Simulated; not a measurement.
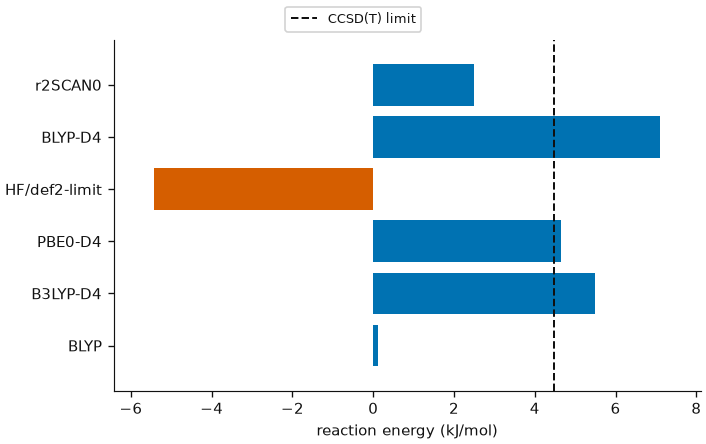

Electronic reaction energy of CH₆OSSi₂ (CS[Si]O[SiH3]) [singlet] + H₂S (S) → Si₂H₄SO ([SiH3]O[Si]S) [singlet] + CH₄S (CS) (SMILES in brackets) at several levels (functionals in def2-TZVPP unless a basis is named), isolated molecules at PBE0-D4 triple-zeta geometries, minima by their frequencies, no zero-point or thermal terms. The line is frozen-core CCSD(T) at the basis limit (MP2 extrapolated from triple and quadruple zeta, plus CCSD(T) less MP2 in a smaller set). No dispersion term is added to r2SCAN0 and BLYP.

Which level comes closest to the line (CCSD(T) limit), and which misses most?

Answer. Closest PBE0-D4 (4.6 kJ/mol), against 4.5 kJ/mol; farthest HF/def2-limit (−5.4 kJ/mol).

What range do the values span, the line included?

Answer. From −5.4 kJ/mol (HF/def2-limit) to 7.1 kJ/mol (BLYP-D4).

Caveats: one conformer of each flexible molecule.
